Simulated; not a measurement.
**Geometry relaxation of Si4H10O4 (part 5 of 5)**

The same run, continued: Si4H10O4; RKS PBE-D4/STO-3G. The run did not end well. It belongs to a series of runs on one base structure; here: start relaxed.

Geometry of the input (Å):
```
Si 0.0000  0.0000  0.0000
O  0.0000  0.0000  1.6800
H  -0.9095  -0.2814  2.0171
O  1.5842  0.0000  -0.5594
Si 2.4906  -1.3762  -0.8866
H  1.6598  -2.3521  -1.5857
H  3.6318  -1.0202  -1.7249
H  2.9691  -1.9538  0.3660
O  -0.7913  1.3709  -0.5594
Si -2.4002  1.4263  -1.0396
H  -3.2124  0.6421  -0.1138
H  -2.8620  2.8114  -1.0378
H  -2.5267  0.8736  -2.3850
O  -0.7913  -1.3709  -0.5594
Si -1.6730  -2.4329  0.3983
H  -1.2634  -2.2870  1.7920
H  -3.0964  -2.1323  0.2761
H  -1.4264  -3.8036  -0.0398
```

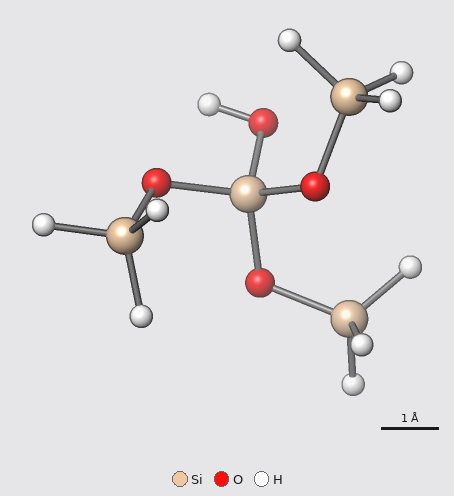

Figure 1. The geometry at step 40 of the log (ball-and-stick view, seen at a tilt).

### What went wrong

The run did not converge: “geometry relaxation did not converge after 40 steps: max|allowed force component| = 1.05e-1 eV/Å (threshold 2.0e-2). Raise `relax.max_steps` over both its present limit and 40, loosen `relax.f_tol`, or start from a geometry closer to equilibrium …” Its last values aren't those of a finished run.

Time and hardware: the PBE-D4/STO-3G relaxation behind this (18 atoms in its input) lasted 3.5 min of wall time on one thread of Arm Neoverse V2, with a peak memory of 0.14 GiB. Command: `dft run input.yaml --threads 1 --pin off --max-ram 2048MiB --backend cpu --events-out ev --progress --plain --runs-dir out`. The host was shared, so the time is rough. The program was a development build.
